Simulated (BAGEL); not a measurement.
**B3LYP/6-311+G(d,p) (density fitting with qzvpp-jkfit) run of BH2S2F (SMILES FB(S)S)**

What is the energy change on altering one bond length of BH2S2F at B3LYP/6-311+G** (density fitting with qzvpp-jkfit)? 

The results are computed with BAGEL 1.2.2.

2 further runs of the same task are left out: 2 set aside as unsound or not needed.

**1. The molecule**

BH2S2F: 6 atoms, total charge 0, spin state singlet. SMILES: `FB(S)S`. Geometry: relaxed at PBE0-D4/def2-TZVP. This is one conformer, not always the lowest.

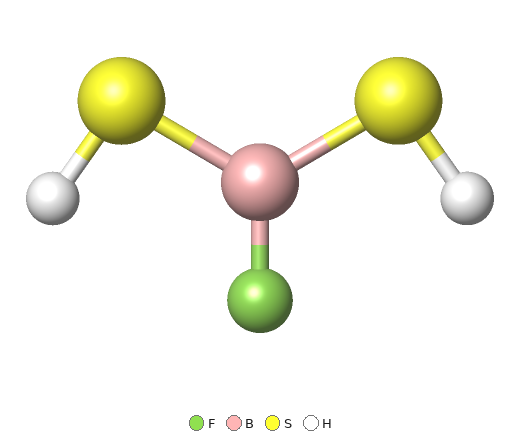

Viewed from a chosen angle; fluorine green, boron pink, sulfur yellow, hydrogen white.

**2. A single-point energy at B3LYP/6-311+G(d,p) (density fitting with qzvpp-jkfit)**

Input file calc.json:

```json
{ "bagel" : [

{
  "title" : "molecule",
  "basis" : "6-311+gss.json",
  "df_basis" : "qzvpp-jkfit",
  "angstrom" : true,
  "geometry" : [
    { "atom" : "F", "xyz" : [   -0.456900,   -0.765900,    1.012900 ] },
    { "atom" : "B", "xyz" : [   -0.001000,   -0.023800,    0.010100 ] },
    { "atom" : "S", "xyz" : [    1.755200,   -0.026800,   -0.408100 ] },
    { "atom" : "S", "xyz" : [   -1.127900,    1.003700,   -0.956200 ] },
    { "atom" : "H", "xyz" : [    2.093900,   -0.896800,    0.557800 ] },
    { "atom" : "H", "xyz" : [   -2.221100,    0.645500,   -0.262500 ] }
  ]
},
{
  "title" : "ks",
  "xc_func" : "b3lyp"
},
{
  "title" : "print",
  "file" : "orbitals.molden",
  "orbitals" : true
}

]}
```

The basis set 6-311+G** is read from a file made from the Basis Set Exchange's data (not shown).

Command:

```
$ BAGEL_NUM_THREADS=1 BAGEL calc.json > calc.out
```

Output:

```text
* using 1 threads per process

  ===============================================================
  ===============================================================

  *** Geometry ***

  { "atom" : "F", "xyz" : [     -0.863416,     -1.447341,      1.914104 ] },
  { "atom" : "B", "xyz" : [     -0.001890,     -0.044975,      0.019086 ] },
  { "atom" : "S", "xyz" : [      3.316847,     -0.050645,     -0.771197 ] },
  { "atom" : "S", "xyz" : [     -2.131422,      1.896718,     -1.806956 ] },
  { "atom" : "H", "xyz" : [      3.956898,     -1.694706,      1.054089 ] },
  { "atom" : "H", "xyz" : [     -4.197271,      1.219818,     -0.496053 ] },

  Number of auxiliary basis functions:      444

  Since a DF basis is specified, we compute 2- and 3-index integrals:
    o Being stored without compression. Storage requirement is 0.048 GB

  Number of basis functions:      116
  Number of electrons      :       48

    * METHOD: MOLECULE                             0.23

  *** Kohn-Sham DFT ***

    * Removing 10258 points whose weight is below 1.00e-10
    * Grid points: 79178

  === Nuclear Repulsion ===
   187.0368817544

       - DIIS with orbital gradients will be used.

  === KS iteration (b3lyp / 6-311+gss.json) ===
      0       -789.17195390          0.43676031           0.80
      1       -722.86819089          0.38201214           0.61
      2       -867.81824116          0.28300285           0.49
      3       -920.08489122          0.07137056           0.54
      4       -917.87903403          0.08292817           0.39
      5       -922.40163797          0.01215697           0.36
      6       -922.44570408          0.00851760           0.35
      7       -922.48703257          0.00210565           0.40
      8       -922.48921875          0.00056378           0.38
      9       -922.48937027          0.00021220           0.40
     10       -922.48938744          0.00005115           0.37
     11       -922.48938841          0.00001122           0.39
     12       -922.48938848          0.00000255           0.36
     13       -922.48938848          0.00000222           0.40
     14       -922.48938849          0.00000008           0.34
     15       -922.48938849          0.00000004           0.42
     16       -922.48938849          0.00000001           0.42
    * SCF iteration converged.

    * Permanent dipole moment:
           (    0.118433,     0.193047,    -0.260860) a.u.

    * METHOD: KS                                   7.84

    * METHOD: PRINT                                0.02

  ===============================================================
```

Run time: 9 s. Hardware: 1 thread of Intel Xeon 6975P-C (Granite Rapids), shared host; peak memory 0.43 GiB.

**3. The distorted shape**

Input file input.json:

```json
{ "bagel" : [

{
  "title" : "molecule",
  "basis" : "6-311+gss.json",
  "df_basis" : "qzvpp-jkfit",
  "angstrom" : "true",
  "geometry" : [
    { "atom" : "F", "xyz" : [    0.106569,   -1.279667,    1.496066 ] },
    { "atom" : "B", "xyz" : [    0.562469,   -0.537567,    0.493266 ] },
    { "atom" : "S", "xyz" : [    2.318669,   -0.540567,    0.075066 ] },
    { "atom" : "S", "xyz" : [   -1.127900,    1.003700,   -0.956200 ] },
    { "atom" : "H", "xyz" : [    2.657369,   -1.410567,    1.040966 ] },
    { "atom" : "H", "xyz" : [   -2.221100,    0.645500,   -0.262500 ] }
  ]
},
{ "title" : "ks", "xc_func" : "b3lyp" },
{ "title" : "print", "file" : "orbitals.molden", "orbitals" : "true" }

]}
```

The basis set 6-311+G** is read from a file made from the Basis Set Exchange's data (not shown).

Command:

```
$ BAGEL_NUM_THREADS=1 BAGEL input.json > input.out
```

Output:

```text
* using 1 threads per process

  ===============================================================
  ===============================================================

  *** Geometry ***

  { "atom" : "F", "xyz" : [      0.201386,     -2.418220,      2.827155 ] },
  { "atom" : "B", "xyz" : [      1.062912,     -1.015854,      0.932138 ] },
  { "atom" : "S", "xyz" : [      4.381649,     -1.021524,      0.141854 ] },
  { "atom" : "S", "xyz" : [     -2.131422,      1.896718,     -1.806956 ] },
  { "atom" : "H", "xyz" : [      5.021700,     -2.665585,      1.967141 ] },
  { "atom" : "H", "xyz" : [     -4.197271,      1.219818,     -0.496053 ] },

  Number of auxiliary basis functions:      444

  Since a DF basis is specified, we compute 2- and 3-index integrals:
    o Being stored without compression. Storage requirement is 0.048 GB

  Number of basis functions:      116
  Number of electrons      :       48

    * METHOD: MOLECULE                             0.21

  *** Kohn-Sham DFT ***

    * Removing 9235 points whose weight is below 1.00e-10
    * Grid points: 80201

  === Nuclear Repulsion ===
   162.2603763611

       - DIIS with orbital gradients will be used.

  === KS iteration (b3lyp / 6-311+gss.json) ===
      0       -787.73308431          0.42999388           0.40
      1       -723.01701673          0.36579622           0.70
      2       -838.18152983          0.26341365           0.40
      3       -878.54192630          0.16553285           0.37
      4       -883.79731269          0.09679771           0.36
      5       -895.26660997          0.12598155           0.40
      6       -902.45294500          0.12845180           0.40
      7       -897.58807919          0.12902082           0.39
      8       -901.48936513          0.12323847           0.37
      9       -900.79729674          0.12559152           0.40
[... 84 lines of this table left out ...]
     94       -922.39771409          0.00000018           0.42
     95       -922.39771409          0.00000006           0.43
     96       -922.39771409          0.00000003           0.54
     97       -922.39771409          0.00000001           0.46
    * SCF iteration converged.

    * Permanent dipole moment:
           (   -0.730265,     0.758589,    -0.737823) a.u.

    * METHOD: KS                                  41.98

    * METHOD: PRINT                                0.02

  ===============================================================
```

It took 43 s on 1 thread of Intel Xeon 6975P-C (Granite Rapids), shared host; peak memory 0.44 GiB.

**4. Results**

Level: B3LYP/6-311+G** (density fitting with qzvpp-jkfit).

```
                                                         quantity          value
                                        first shape: total energy  -922.48939 Eh
                                       first shape: dipole moment         0.88 D
                                         first shape: HOMO energy       -7.48 eV
                                         first shape: LUMO energy       -0.65 eV
                                       first shape: HOMO–LUMO gap        6.82 eV
                                    distorted shape: total energy  -922.39771 Eh
                                   distorted shape: dipole moment         3.27 D
                                     distorted shape: HOMO energy       -6.67 eV
                                     distorted shape: LUMO energy       -2.93 eV
                                   distorted shape: HOMO–LUMO gap        3.74 eV
energy change with the B2–S4 bond stretched from 1.805 to 2.708 Å       2.495 eV
```

With the B2–S4 bond stretched from 1.805 to 2.708 Å the energy rises by 2.49 eV (58 kcal/mol). The first shape isn't relaxed at this level, so the change isn't measured from a minimum.
